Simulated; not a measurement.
System: a (100) slab cut from LuSi2 (P6/mmm), ended by Si above and Lu below, 12 atoms in the cell.

```yaml
crystal:
  lattice:
    - [4.09087, 0.00000, 0.00000]
    - [0.00000, 3.76921, 0.00000]
    - [0.00000, 0.00000, 27.99024]
  atoms:
    - { symbol: Lu, position: [0.50000, 0.00000, 0.28390] }
    - { symbol: Si, position: [0.00000, 0.50000, 0.29890] }
    - { symbol: Si, position: [0.50000, 0.50000, 0.35602] }
    - { symbol: Lu, position: [0.00000, 0.00000, 0.39720] }
    - { symbol: Si, position: [0.50000, 0.50000, 0.43872] }
    - { symbol: Si, position: [0.00000, 0.50000, 0.47938] }
    - { symbol: Lu, position: [0.50000, 0.00000, 0.51969] }
    - { symbol: Si, position: [0.00000, 0.50000, 0.56276] }
    - { symbol: Si, position: [0.50000, 0.50000, 0.60303] }
    - { symbol: Lu, position: [0.00000, 0.00000, 0.64133] }
    - { symbol: Si, position: [0.50000, 0.50000, 0.68702] }
    - { symbol: Si, position: [0.00000, 0.50000, 0.73205] }
```

DFT PBE, scalar-relativistic, plane waves, PAW, no spin polarisation, 9×9×1 k mesh, Gaussian smearing of 0.1 eV.

Predict the main features of the band structure. The path is X–Γ–Y–S–Γ.

A metal: bands cross the Fermi level along this path. The last band that the electron count would fill rises to 0.33 eV above the Fermi level between X and Γ, leaving holes there, and the next band dips to 0.72 eV below it at Y, holding electrons: an overlap of 1.05 eV. Bands cross the Fermi level on every line of the path. At Γ the nearest levels lie 0.47 eV below and 0.31 eV above the Fermi level.

Spin-orbit coupling is left out, which matters for Lu.

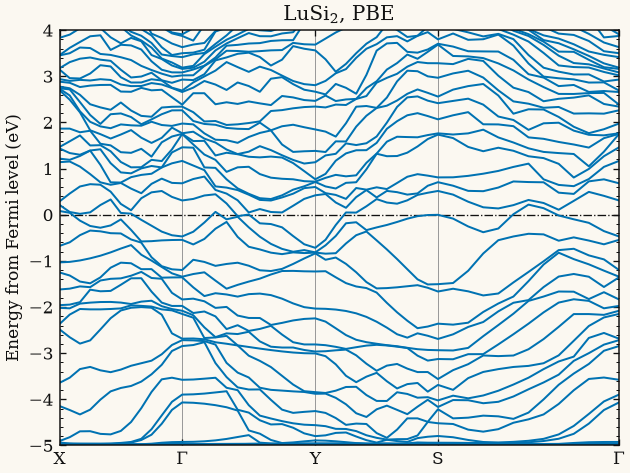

Band structure. Energies are counted from the Fermi level.

Cost: the PBE single point behind this (12 atoms in its input) took 6.7 min of wall time on 2 threads of Arm Neoverse V1, with a peak memory of 2 GiB. The command was `dft run input.yaml --threads 2 --pin off --max-ram 5632MiB --backend cpu --events-out ev --progress --plain --runs-dir out`. The host was shared, and the program was a development build.
